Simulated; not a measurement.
# C24H14 (dbal): levels of theory

The task, for C24H14 (dbal): compare levels of theory; the runs are relaxing the atoms and single point.

Computed with an electronic-structure code (DFT custom functional, Gaussian basis def2-SVP, and further levels as typed in the inputs, unless a step's input says otherwise).

1 further run of the same task is left out (it didn't finish).

**1. Starting point**

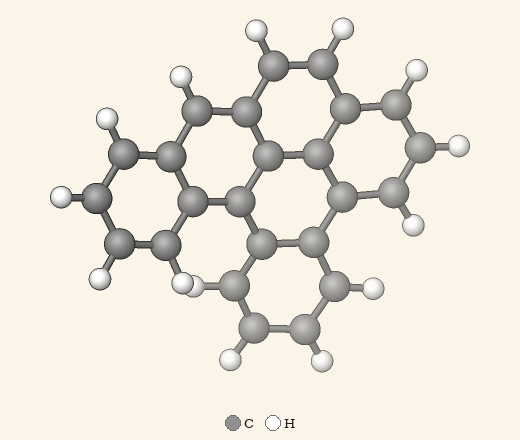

The starting structure, seen from a chosen angle (carbon grey, hydrogen white).

As a file:

```xyz
38

C     4.8256   -0.5532    1.0488
C     4.2854    0.7150    1.2171
C     2.9468    0.9606    0.9795
C     2.0309   -0.0378    0.5326
C     2.5808   -1.3167    0.4685
C     3.9356   -1.5870    0.6748
C     1.7412   -2.4261    0.2253
C     0.3533   -2.2278    0.1341
C    -0.4635   -3.3859    0.0540
C    -1.8356   -3.2677   -0.0091
C    -2.4224   -1.9812   -0.0120
C    -3.8293   -1.9226   -0.0535
C    -4.4503   -0.6878   -0.0097
C    -3.6647    0.4620   -0.0010
C    -2.2460    0.4309   -0.0003
C    -1.4295    1.6083   -0.0680
C    -2.0015    2.9183   -0.1952
C    -1.1956    4.0698   -0.4034
C     0.1746    3.9115   -0.5231
C     0.7144    2.6552   -0.3895
C     0.0048    1.5016   -0.0553
C     0.6431    0.1982    0.1992
C    -0.2091   -0.9512    0.1250
C    -1.6059   -0.8334    0.0472
H     5.8563   -0.7480    1.2351
H     4.9588    1.5285    1.5612
H     2.5836    1.9805    1.2090
H     4.3394   -2.5858    0.6046
H     2.1498   -3.4092    0.2146
H    -0.0258   -4.4047    0.0387
H    -2.4429   -4.1694   -0.0584
H    -4.4350   -2.8164   -0.0536
H    -5.5183   -0.6147   -0.0398
H    -4.1855    1.4267   -0.0310
H    -3.0536    3.0858   -0.1688
H    -1.6738    5.0251   -0.5377
H     0.7900    4.7850   -0.7660
H     1.7984    2.5980   -0.5590
```

**2. Relaxing the atoms: C24H14 (dbal), charge +1**

Input file input.yaml:

```yaml
crystal:
  periodic: [false, false, false]
  atoms:
    - { symbol: C, position_ang: [4.82559628, -0.5532349, 1.04875497] }
    - { symbol: C, position_ang: [4.28542507, 0.71498612, 1.21706241] }
    - { symbol: C, position_ang: [2.94683259, 0.96057999, 0.97949182] }
    - { symbol: C, position_ang: [2.03087782, -0.03780865, 0.53256622] }
    - { symbol: C, position_ang: [2.58081318, -1.31672427, 0.46854034] }
    - { symbol: C, position_ang: [3.93558323, -1.5870036, 0.67480523] }
    - { symbol: C, position_ang: [1.74116367, -2.42606068, 0.22533953] }
    - { symbol: C, position_ang: [0.3533235, -2.22778852, 0.13409716] }
    - { symbol: C, position_ang: [-0.46346785, -3.38585993, 0.05399245] }
    - { symbol: C, position_ang: [-1.83557513, -3.26773836, -0.00912031] }
    - { symbol: C, position_ang: [-2.42242944, -1.98123889, -0.01199123] }
    - { symbol: C, position_ang: [-3.82925417, -1.92262766, -0.05354083] }
    - { symbol: C, position_ang: [-4.45027792, -0.68780876, -0.00970022] }
    - { symbol: C, position_ang: [-3.66465914, 0.46199715, -0.00096325] }
    - { symbol: C, position_ang: [-2.24598271, 0.43094859, -0.0003065] }
    - { symbol: C, position_ang: [-1.42948594, 1.60830118, -0.06800286] }
    - { symbol: C, position_ang: [-2.00146258, 2.91829238, -0.19518817] }
    - { symbol: C, position_ang: [-1.19557202, 4.06979187, -0.40343609] }
    - { symbol: C, position_ang: [0.17464543, 3.91149699, -0.52307167] }
    - { symbol: C, position_ang: [0.7143511, 2.65516115, -0.38954472] }
    - { symbol: C, position_ang: [0.00483148, 1.50161738, -0.05530415] }
    - { symbol: C, position_ang: [0.64308645, 0.19821272, 0.19915617] }
    - { symbol: C, position_ang: [-0.20906054, -0.95118195, 0.12501947] }
    - { symbol: C, position_ang: [-1.60587022, -0.83344931, 0.04722338] }
    - { symbol: H, position_ang: [5.85634493, -0.74804373, 1.23509788] }
    - { symbol: H, position_ang: [4.95878216, 1.52846163, 1.56122087] }
    - { symbol: H, position_ang: [2.58355236, 1.98048663, 1.20896331] }
    - { symbol: H, position_ang: [4.33935563, -2.58584923, 0.60463088] }
    - { symbol: H, position_ang: [2.14977063, -3.40915118, 0.21462896] }
    - { symbol: H, position_ang: [-0.02584657, -4.40467738, 0.03866159] }
    - { symbol: H, position_ang: [-2.44290079, -4.16937417, -0.05842996] }
    - { symbol: H, position_ang: [-4.43501705, -2.81642708, -0.05361454] }
    - { symbol: H, position_ang: [-5.51832928, -0.61469437, -0.03984206] }
    - { symbol: H, position_ang: [-4.18546851, 1.42670286, -0.03103537] }
    - { symbol: H, position_ang: [-3.05362741, 3.08575486, -0.16878529] }
    - { symbol: H, position_ang: [-1.67382014, 5.02508418, -0.53769527] }
    - { symbol: H, position_ang: [0.79002062, 4.7850006, -0.76600648] }
    - { symbol: H, position_ang: [1.79843928, 2.59798802, -0.55904342] }
magnetization:
  spin_polarized: true
  initial_magnetization: 1
total_charge: 1
basis:
  gaussian: { orbitals: def2-SVP }
hamiltonian:
  xc: { name: B3LYP }
relax:
  f_tol: 0.015
  max_steps: 80
output:
  orbitals: {}
```

On the command line:

```console
$ dft run input.yaml --threads 8 --pin off --max-ram 20480MiB --backend cpu --events-out ev --progress --plain --runs-dir out
```

Standard output:

```text
Warning: RAYON_NUM_THREADS=8 ignored (pool sized by the plan → 8); use --threads N
The last accepted step is kept in <dir> (removed where the run ends without a failure and the disk answers)
Engine: dft, aarch64-unknown-linux-gnu
Functional definition: B3LYP
  parameter a0 = 0.2
  parameter ax = 0.72
  parameter ac = 0.81
  exchange = (1 - a0 - ax)*slater_x + ax*b88_x + a0*exact_x
  correlation = (1 - ac)*vwn_rpa_c + ac*lyp_c
4804 factors; integrals over basis functions are off by at most 4.2e-4 eV
mean field evaluation 1: about -25069.9130 eV, gradient 6.2e1 eV
mean field evaluation 2: about -25071.3185 eV, gradient 6.2e1 eV
mean field evaluation 4: about -25091.8823 eV, gradient 7.2e0 eV
mean field evaluation 8: about -25092.3052 eV, gradient 5.0e-1 eV
mean field evaluation 16: about -25092.3073 eV, gradient 5.8e-3 eV
mean field evaluation 32: about -25092.2886 eV, gradient 8.6e-1 eV
mean field -25092.30726898 eV, -922.1252839581 hartree, gradient 4.5e-5 eV, S^2 0.767223; 3 other end points of the search recorded, 0 dependent functions left out
the calculation of the forces begins
reference -25092.30771303 eV, -922.1253002769 hartree; 79, 78 occupied and 327, 328 virtual orbitals, 4804 factors
relax step   1: F+E_penalty+E_count = -25092.30726898 eV  Δ(F+E_penalty+E_count) = +0.000e0 eV  max|allowed force component| = 2.313e0 eV/Å  Δτ_max = 0.0000 Å  (82 SCF iters, accepted)
these checks for a lower state are left out or cut short: starts, cluster_reference, orbital_swaps, neighbouring_geometries, increment
4804 factors; integrals over basis functions are off by at most 6.6e-4 eV
mean field -25092.73085671 eV, -922.1408505203 hartree, gradient 2.7e-5 eV, S^2 0.767450; 0 other end points of the search recorded, 0 dependent functions left out
the calculation of the forces begins
reference -25092.73130284 eV, -922.1408669150 hartree; 79, 78 occupied and 327, 328 virtual orbitals, 4804 factors
relax step   2: F+E_penalty+E_count = -25092.73085671 eV  Δ(F+E_penalty+E_count) = -4.236e-1 eV  max|allowed force component| = 1.074e0 eV/Å  Δτ_max = 0.1102 Å  (47 SCF iters, accepted)
these checks for a lower state are left out or cut short: starts, cluster_reference, orbital_swaps, neighbouring_geometries, increment
4804 factors; integrals over basis functions are off by at most 4.2e-4 eV
mean field -25092.82310380 eV, -922.1442405384 hartree, gradient 2.3e-5 eV, S^2 0.767741; 0 other end points of the search recorded, 0 dependent functions left out
the calculation of the forces begins
reference -25092.82355210 eV, -922.1442570130 hartree; 79, 78 occupied and 327, 328 virtual orbitals, 4804 factors
relax step   3: F+E_penalty+E_count = -25092.82310380 eV  Δ(F+E_penalty+E_count) = -9.225e-2 eV  max|allowed force component| = 1.860e-1 eV/Å  Δτ_max = 0.1228 Å  (46 SCF iters, accepted)
these checks for a lower state are left out or cut short: starts, cluster_reference, orbital_swaps, neighbouring_geometries, increment
4804 factors; integrals over basis functions are off by at most 4.2e-4 eV
mean field -25092.82909934 eV, -922.1444608704 hartree, gradient 1.5e-5 eV, S^2 0.767565; 0 other end points of the search recorded, 0 dependent functions left out
the calculation of the forces begins
reference -25092.82954863 eV, -922.1444773813 hartree; 79, 78 occupied and 327, 328 virtual orbitals, 4804 factors
relax step   4: F+E_penalty+E_count = -25092.82909934 eV  Δ(F+E_penalty+E_count) = -5.996e-3 eV  max|allowed force component| = 2.234e-1 eV/Å  Δτ_max = 0.0477 Å  (48 SCF iters, accepted)
these checks for a lower state are left out or cut short: starts, cluster_reference, orbital_swaps, neighbouring_geometries, increment
4804 factors; integrals over basis functions are off by at most 4.2e-4 eV
mean field evaluation 64: about -25092.8351 eV, gradient 4.3e-4 eV
mean field -25092.83512454 eV, -922.1446822925 hartree, gradient 2.2e-5 eV, S^2 0.767630; 0 other end points of the search recorded, 0 dependent functions left out
the calculation of the forces begins
reference -25092.83557433 eV, -922.1446988219 hartree; 79, 78 occupied and 327, 328 virtual orbitals, 4804 factors
relax step   5: F+E_penalty+E_count = -25092.83512454 eV  Δ(F+E_penalty+E_count) = -6.025e-3 eV  max|allowed force component| = 6.750e-2 eV/Å  Δτ_max = 0.0489 Å  (47 SCF iters, accepted)
these checks for a lower state are left out or cut short: starts, cluster_reference, orbital_swaps, neighbouring_geometries, increment
4804 factors; integrals over basis functions are off by at most 4.1e-4 eV
mean field -25092.83622897 eV, -922.1447228793 hartree, gradient 1.0e-5 eV, S^2 0.767639; 0 other end points of the search recorded, 0 dependent functions left out
the calculation of the forces begins
reference -25092.83667897 eV, -922.1447394165 hartree; 79, 78 occupied and 327, 328 virtual orbitals, 4804 factors
relax step   6: F+E_penalty+E_count = -25092.83622897 eV  Δ(F+E_penalty+E_count) = -1.104e-3 eV  max|allowed force component| = 3.998e-2 eV/Å  Δτ_max = 0.0200 Å  (46 SCF iters, accepted)
these checks for a lower state are left out or cut short: starts, cluster_reference, orbital_swaps, neighbouring_geometries, increment
4804 factors; integrals over basis functions are off by at most 4.1e-4 eV
mean field -25092.83668319 eV, -922.1447395716 hartree, gradient 2.6e-5 eV, S^2 0.767613; 0 other end points of the search recorded, 0 dependent functions left out
the calculation of the forces begins
reference -25092.83713358 eV, -922.1447561233 hartree; 79, 78 occupied and 327, 328 virtual orbitals, 4804 factors
relax step   7: F+E_penalty+E_count = -25092.83668319 eV  Δ(F+E_penalty+E_count) = -4.542e-4 eV  max|allowed force component| = 1.917e-2 eV/Å  Δτ_max = 0.0207 Å  (38 SCF iters, accepted)
these checks for a lower state are left out or cut short: starts, cluster_reference, orbital_swaps, neighbouring_geometries, increment
4804 factors; integrals over basis functions are off by at most 4.1e-4 eV
mean field -25092.83686289 eV, -922.1447461756 hartree, gradient 1.8e-5 eV, S^2 0.767589; 0 other end points of the search recorded, 0 dependent functions left out
the calculation of the forces begins
reference -25092.83731363 eV, -922.1447627399 hartree; 79, 78 occupied and 327, 328 virtual orbitals, 4804 factors
relax step   8: F+E_penalty+E_count = -25092.83686289 eV  Δ(F+E_penalty+E_count) = -1.797e-4 eV  max|allowed force component| = 9.179e-3 eV/Å  Δτ_max = 0.0171 Å  (39 SCF iters, accepted)
4804 factors; integrals over basis functions are off by at most 4.1e-4 eV
mean field evaluation 96: about -25092.8364 eV, gradient 1.4e-1 eV
mean field -25092.83686289 eV, -922.1447461756 hartree, gradient 1.8e-5 eV, S^2 0.767589; 4 other end points of the search recorded, 0 dependent functions left out
the calculation of the forces begins
reference -25092.83731363 eV, -922.1447627399 hartree; 79, 78 occupied and 327, 328 virtual orbitals, 4804 factors
Total energy: -25092.83731363 eV, -922.1447627399 hartree
Atom 0 at     4.781379    -0.484696     1.119217 Å, force    -0.000881     0.003028     0.000965 eV/Å
Atom 1 at     4.195569     0.769536     1.357633 Å, force    -0.002008     0.003298     0.001521 eV/Å
Atom 2 at     2.847708     1.000718     1.072284 Å, force     0.005952     0.001180    -0.000127 eV/Å
Atom 3 at     2.024681    -0.009113     0.529902 Å, force     0.000675     0.000145     0.001685 eV/Å
Atom 4 at     2.601352    -1.323313     0.409029 Å, force    -0.002743    -0.001031     0.000149 eV/Å
Atom 5 at     3.985990    -1.524324     0.665541 Å, force    -0.002375     0.000788    -0.000200 eV/Å
Atom 6 at     1.766246    -2.424190     0.138215 Å, force     0.000597    -0.000383    -0.000823 eV/Å
Atom 7 at     0.366345    -2.284279     0.059135 Å, force    -0.000019    -0.002282    -0.000464 eV/Å
Atom 8 at    -0.468959    -3.432120    -0.051339 Å, force     0.004722     0.000557    -0.000039 eV/Å
Atom 9 at    -1.839699    -3.304650    -0.061584 Å, force    -0.004703     0.002275    -0.000135 eV/Å
Atom 10 at    -2.456928    -2.023316     0.001529 Å, force     0.000385    -0.003551    -0.000012 eV/Å
Atom 11 at    -3.868822    -1.898257     0.034206 Å, force     0.000812     0.000641    -0.000111 eV/Å
Atom 12 at    -4.455820    -0.645434     0.099968 Å, force     0.000713     0.001532     0.000491 eV/Å
Atom 13 at    -3.656905     0.507539     0.102436 Å, force    -0.003414    -0.000310     0.002567 eV/Å
Atom 14 at    -2.251418     0.438966     0.051180 Å, force    -0.000170    -0.001807    -0.001362 eV/Å
Atom 15 at    -1.404938     1.621112    -0.066724 Å, force     0.001367     0.002551    -0.000766 eV/Å
Atom 16 at    -1.952400     2.912499    -0.233660 Å, force     0.000855    -0.009179     0.000611 eV/Å
Atom 17 at    -1.151222     4.013067    -0.491463 Å, force     0.006742     0.004460    -0.001531 eV/Å
Atom 18 at     0.240541     3.853163    -0.634317 Å, force    -0.003364     0.004259    -0.000929 eV/Å
Atom 19 at     0.811881     2.612022    -0.434986 Å, force    -0.000478    -0.006129     0.002585 eV/Å
Atom 20 at     0.027278     1.474747    -0.083441 Å, force    -0.000415     0.001029     0.001115 eV/Å
Atom 21 at     0.618546     0.181168     0.183525 Å, force    -0.000901    -0.000101    -0.001276 eV/Å
Atom 22 at    -0.215310    -0.973232     0.093050 Å, force     0.003469     0.005435    -0.000156 eV/Å
Atom 23 at    -1.639630    -0.844802     0.036133 Å, force    -0.001326     0.001574    -0.000590 eV/Å
Atom 24 at     5.841109    -0.646303     1.326097 Å, force     0.000455    -0.004325     0.000207 eV/Å
Atom 25 at     4.795645     1.577766     1.782282 Å, force    -0.000208    -0.002051    -0.001373 eV/Å
Atom 26 at     2.426455     1.972533     1.322430 Å, force    -0.000339    -0.002966    -0.001223 eV/Å
Atom 27 at     4.405371    -2.524140     0.529611 Å, force     0.002036    -0.000688     0.000709 eV/Å
Atom 28 at     2.206351    -3.421858     0.059996 Å, force    -0.000040     0.000005     0.000075 eV/Å
Atom 29 at    -0.005826    -4.419911    -0.106028 Å, force    -0.001911     0.000582    -0.000597 eV/Å
Atom 30 at    -2.473394    -4.193027    -0.115890 Å, force     0.001079    -0.000785    -0.000319 eV/Å
Atom 31 at    -4.484009    -2.800758     0.014423 Å, force    -0.000213     0.000023     0.000275 eV/Å
Atom 32 at    -5.542475    -0.547119     0.138836 Å, force     0.000399    -0.001378     0.000648 eV/Å
Atom 33 at    -4.155890     1.475793     0.136754 Å, force     0.001584    -0.000238     0.000985 eV/Å
Atom 34 at    -3.031556     3.055299    -0.194514 Å, force    -0.001316     0.003339    -0.002425 eV/Å
Atom 35 at    -1.606329     4.996551    -0.628284 Å, force    -0.004124    -0.001841    -0.000671 eV/Å
Atom 36 at     0.864064     4.702676    -0.920726 Å, force     0.001306    -0.001374     0.000986 eV/Å
Atom 37 at     1.879706     2.493809    -0.605825 Å, force    -0.002199     0.003717    -0.000446 eV/Å
Dipole moment:     0.154385    -0.251747     0.060648 e Å
```

Run time: 7.7 min. Hardware: 8 threads of Arm Neoverse V1, shared host; peak memory 5.3 GiB.

Step by step:

| step | energy from step 1 (eV) | largest force component (eV/Å) |
| --- | --- | --- |
| 1 | 0.0000 | 2.3134 |
| 2 | -0.4236 | 1.0742 |
| 3 | -0.5158 | 0.1860 |
| 4 | -0.5218 | 0.2234 |
| 5 | -0.5279 | 0.0675 |
| 6 | -0.5290 | 0.0400 |
| 7 | -0.5294 | 0.0192 |
| 8 | -0.5296 | 0.0092 |

Step 1 is the start.

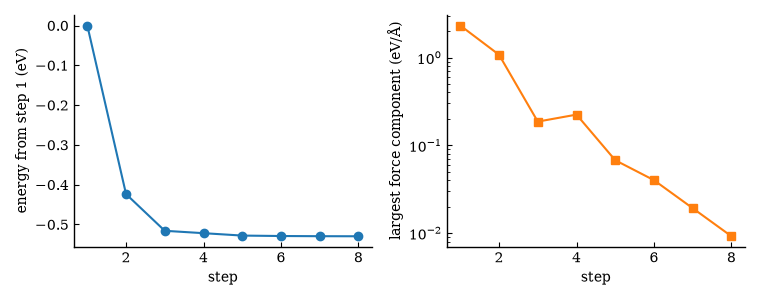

Energy and largest force along the relaxation.

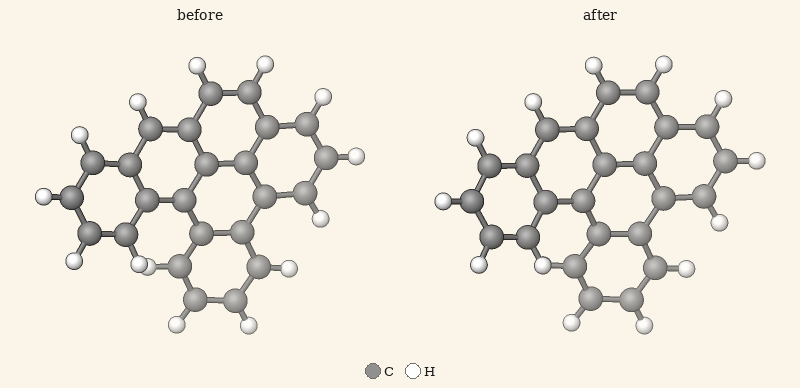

Before and after, at one scale.

Before: Bond lengths (14 of 43 bonds, heavy atoms first): C1–C2 1.389 Å, C2–C3 1.382 Å, C3–C4 1.427 Å, C4–C5 1.394 Å, C1–C6 1.414 Å, C5–C6 1.397 Å, C5–C7 1.412 Å, C7–C8 1.405 Å, C8–C9 1.419 Å, C9–C10 1.379 Å, C10–C11 1.414 Å, C11–C12 1.409 Å, C12–C13 1.383 Å, C13–C14 1.393 Å. Angles (14 of 72 angles, heavy atoms first): C1–C2–C3 121.2°, C2–C1–C6 117.0°, C2–C3–C4 123.5°, C3–C4–C5 113.8°, C3–C4–C22 125.0°, C5–C4–C22 121.2°, C4–C5–C6 123.6°, C4–C5–C7 119.6°, C6–C5–C7 116.7°, C1–C6–C5 120.5°, C5–C7–C8 119.2°, C7–C8–C9 117.2°, C7–C8–C23 121.9°, C9–C8–C23 120.9°.

After: Bond lengths (14 of 43 bonds, heavy atoms first): C1–C2 1.405 Å, C2–C3 1.397 Å, C3–C4 1.411 Å, C4–C5 1.440 Å, C1–C6 1.385 Å, C5–C6 1.422 Å, C5–C7 1.408 Å, C7–C8 1.409 Å, C8–C9 1.424 Å, C9–C10 1.377 Å, C10–C11 1.424 Å, C11–C12 1.418 Å, C12–C13 1.385 Å, C13–C14 1.403 Å. Angles (14 of 72 angles, heavy atoms first): C1–C2–C3 121.0°, C2–C1–C6 119.1°, C2–C3–C4 121.5°, C3–C4–C5 116.9°, C3–C4–C22 124.0°, C5–C4–C22 119.0°, C4–C5–C6 120.2°, C4–C5–C7 119.5°, C6–C5–C7 120.1°, C1–C6–C5 120.8°, C5–C7–C8 121.5°, C7–C8–C9 120.5°, C7–C8–C23 119.5°, C9–C8–C23 120.0°.

**3. Single point: PBE, Gaussian basis def2-TZVP**

It takes the final geometry of step 2.

Input file input.yaml:

```yaml
crystal:
  periodic: [false, false, false]
  atoms:
    - { symbol: C, position_ang: [4.78137925, -0.48469571, 1.11921656] }
    - { symbol: C, position_ang: [4.19556914, 0.76953582, 1.35763291] }
    - { symbol: C, position_ang: [2.84770841, 1.0007175, 1.07228395] }
    - { symbol: C, position_ang: [2.0246814, -0.00911274, 0.5299015] }
    - { symbol: C, position_ang: [2.60135213, -1.32331331, 0.40902884] }
    - { symbol: C, position_ang: [3.9859897, -1.52432368, 0.66554147] }
    - { symbol: C, position_ang: [1.7662457, -2.42418964, 0.13821521] }
    - { symbol: C, position_ang: [0.36634485, -2.28427877, 0.05913516] }
    - { symbol: C, position_ang: [-0.46895921, -3.43211968, -0.05133891] }
    - { symbol: C, position_ang: [-1.83969945, -3.30465019, -0.06158371] }
    - { symbol: C, position_ang: [-2.45692765, -2.02331604, 0.0015289] }
    - { symbol: C, position_ang: [-3.86882241, -1.89825713, 0.03420601] }
    - { symbol: C, position_ang: [-4.45582029, -0.6454339, 0.09996755] }
    - { symbol: C, position_ang: [-3.65690451, 0.50753925, 0.1024357] }
    - { symbol: C, position_ang: [-2.25141755, 0.43896595, 0.05118037] }
    - { symbol: C, position_ang: [-1.40493769, 1.62111195, -0.06672412] }
    - { symbol: C, position_ang: [-1.9523996, 2.91249949, -0.2336602] }
    - { symbol: C, position_ang: [-1.15122213, 4.01306689, -0.49146345] }
    - { symbol: C, position_ang: [0.24054081, 3.85316285, -0.63431655] }
    - { symbol: C, position_ang: [0.81188102, 2.61202173, -0.43498581] }
    - { symbol: C, position_ang: [0.02727832, 1.47474745, -0.08344098] }
    - { symbol: C, position_ang: [0.61854579, 0.18116791, 0.18352532] }
    - { symbol: C, position_ang: [-0.21530994, -0.97323181, 0.0930497] }
    - { symbol: C, position_ang: [-1.63962984, -0.84480226, 0.03613293] }
    - { symbol: H, position_ang: [5.84110917, -0.64630304, 1.32609661] }
    - { symbol: H, position_ang: [4.79564519, 1.57776605, 1.78228167] }
    - { symbol: H, position_ang: [2.426455, 1.97253303, 1.32242963] }
    - { symbol: H, position_ang: [4.40537089, -2.52414, 0.52961118] }
    - { symbol: H, position_ang: [2.20635058, -3.42185784, 0.05999569] }
    - { symbol: H, position_ang: [-0.0058262, -4.41991067, -0.10602773] }
    - { symbol: H, position_ang: [-2.47339383, -4.19302708, -0.11589026] }
    - { symbol: H, position_ang: [-4.48400873, -2.80075833, 0.01442335] }
    - { symbol: H, position_ang: [-5.54247476, -0.54711891, 0.13883629] }
    - { symbol: H, position_ang: [-4.15588986, 1.47579273, 0.13675403] }
    - { symbol: H, position_ang: [-3.0315565, 3.05529877, -0.19451372] }
    - { symbol: H, position_ang: [-1.60632907, 4.99655067, -0.62828424] }
    - { symbol: H, position_ang: [0.86406409, 4.70267556, -0.92072559] }
    - { symbol: H, position_ang: [1.87970581, 2.49380884, -0.60582503] }
magnetization:
  spin_polarized: true
  initial_magnetization: 1
total_charge: 1
basis:
  gaussian: { orbitals: def2-TZVP }
hamiltonian:
  xc: pbe
```

On the command line:

```console
$ dft run input.yaml --threads 8 --pin off --max-ram 20480MiB --backend cpu --events-out ev --progress --plain --runs-dir out
```

Standard output:

```text
Warning: RAYON_NUM_THREADS=8 ignored (pool sized by the plan → 8); use --threads N
[... 1 set-up line as earlier in the session ...]
Functional definition: PBE
  parameter kappa = 0.804
  parameter beta = 0.06672455060314922
  exchange = pbe_x(kappa = kappa, mu = beta*pi^2/3)
  correlation = pbe_c(beta = beta)
4936 factors; their error is unknown
mean field evaluation 1: about -25045.7262 eV, gradient 8.9e1 eV
mean field evaluation 2: about -24996.2097 eV, gradient 1.3e2 eV
mean field evaluation 4: about -25083.7145 eV, gradient 2.6e1 eV
mean field evaluation 8: about -25087.4867 eV, gradient 8.5e-1 eV
mean field evaluation 16: about -25087.2798 eV, gradient 1.9e-1 eV
mean field evaluation 32: about -25085.9008 eV, gradient 9.1e0 eV
mean field -25087.27999635 eV, -921.9405350967 hartree, gradient 4.9e-5 eV, S^2 0.755162; 6 other end points of the search recorded, 0 dependent functions left out
reference -25087.28007026 eV, -921.9405378130 hartree; 79, 78 occupied and 749, 750 virtual orbitals, 4936 factors
Total energy: -25087.28007026 eV, -921.9405378130 hartree
```

It took 80 s on 8 threads of Arm Neoverse V1, shared host; peak memory 6 GiB.

[end of part 1 of 2]
